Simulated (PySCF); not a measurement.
**Geometry relaxation of H2**

- system: H2
- method: RKS PBE0-D4/def2-TZVP, density fitting (PySCF 2.14.0)

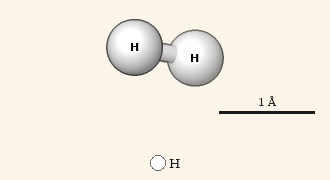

*The starting structure (ball-and-stick view, seen at a tilt).*

Input
```python
import json, numpy as np
from pyscf import gto, scf, dft, mp, cc
EV, BOHR = 27.211386245988, 0.529177210903
mol = gto.M(atom="""
H -0.404613 0.104359 -2.621973
H -1.031957 -0.289441 -2.523629
""", basis="def2-tzvp", charge=0, spin=0, max_memory=7225, verbose=0)
def mean_field(mol, dm=None):
    mf = dft.RKS(mol, xc="pbe0").density_fit()
    mf.conv_tol = 1e-9; mf.grids.level = 4
    mf.kernel(dm0=dm)
    if not mf.converged: mf = mf.newton().run(mf.mo_coeff, mf.mo_occ)
    assert mf.converged
    return mf
def d4(mol):
    from pyscf.dispersion.dftd4 import DFTD4Dispersion
    real = gto.M(atom=[(mol.atom_pure_symbol(i), mol.atom_coord(i)) for i in range(2)], unit='B', charge=mol.charge, spin=None, basis='def2-svp', verbose=0)
    r = DFTD4Dispersion(real, xc="pbe0", atm=True).get_dispersion(grad=True); return r["energy"], r["gradient"]
def energy_and_gradient(mol, dm=None):
    mf = mean_field(mol, dm); e, g = d4(mol)
    return mf, (mf.e_tot + e) * EV, (mf.nuc_grad_method().kernel()[:2] + g) * EV / BOHR
out = {}
# rational-function steps on a BFGS-updated Hessian; the first Hessian (eV/A^2) comes from GFN2-xTB
H = np.load("h0.npy"); x = mol.atom_coords(unit="A").ravel(); dm = old = None; trust = 0.2; steps = []
for it in range(90):
    mol.set_geom_(x.reshape(-1, 3), unit="A"); mf, e, g = energy_and_gradient(mol, dm); g = g.ravel(); dm = mf.make_rdm1()
    print(f"relax step {it + 1}: E = {e:.6f} eV, largest force component {abs(g).max():.4f} eV/A", flush=True); steps.append([e, x.reshape(-1, 3).tolist(), (-g).reshape(-1, 3).tolist()])
    if abs(g).max() < 0.008: out['converged'] = True; break
    if old is not None:
        s, z = x - old[0], g - old[1]
        if s @ z > 1e-8: H = H + np.outer(z, z) / (s @ z) - np.outer(H @ s, H @ s) / (s @ H @ s)
        trust = max(0.03, trust / 2) if e > old[2] + 1e-4 else min(0.35, trust * 1.3)
    w, V = np.linalg.eigh(H); w = np.maximum(abs(w), 0.08); f = V.T @ g; M = np.diag(np.append(w, 0.0)); M[-1, :-1] = M[:-1, -1] = f
    dx = V @ (-f / (w - np.linalg.eigvalsh(M)[0])); big = np.linalg.norm(dx.reshape(-1, 3), axis=1).max(); dx *= min(1, trust / big)
    old = (x, g, e); x = x + dx
out.update(energy=e, forces=steps[-1][2], positions=steps[-1][1], steps=steps)
out['s2'] = mf.spin_square()[0]; out['nelec'] = mol.nelec
print(f"Total energy {out['energy']:.6f} eV, <S^2> {out['s2']:.4f}")
json.dump(out, open("out.json", "w"), default=float)
```

Command:
```bash
OMP_NUM_THREADS=4 python run.py
```

What the program printed
```
relax step 1: E = -31.790775 eV, largest force component 0.0352 eV/A
relax step 2: E = -31.790799 eV, largest force component 0.0045 eV/A
Total energy -31.790799 eV, <S^2> 0.0000
```

Trajectory as extended XYZ (Å, eV, eV/Å), 2 frames, from step=1 to step=2
```
2
Properties=species:S:1:pos:R:3:forces:R:3 step=1 energy=-31.79078
H    -0.4046    0.1044   -2.6220   -0.0352  -0.0221   0.0055
H    -1.0320   -0.2894   -2.5236    0.0352   0.0221  -0.0055
2
Properties=species:S:1:pos:R:3:forces:R:3 step=2 energy=-31.79080
H    -0.4052    0.1040   -2.6219    0.0045   0.0028  -0.0007
H    -1.0314   -0.2891   -2.5237   -0.0045  -0.0028   0.0007
```

Key numbers

| quantity | value |
| --- | --- |
| outcome | converged |
| total energy | −31.7908 eV |
| largest force (length of the vector) at the end | 0.005 eV/Å |
| hardware | 4 threads of Oxide Virtual Turin-like, 27 GiB of memory available, shared host |
| wall time | 1.5 s (CPU time 2.4 s) |
| peak memory | 0.17 GiB |
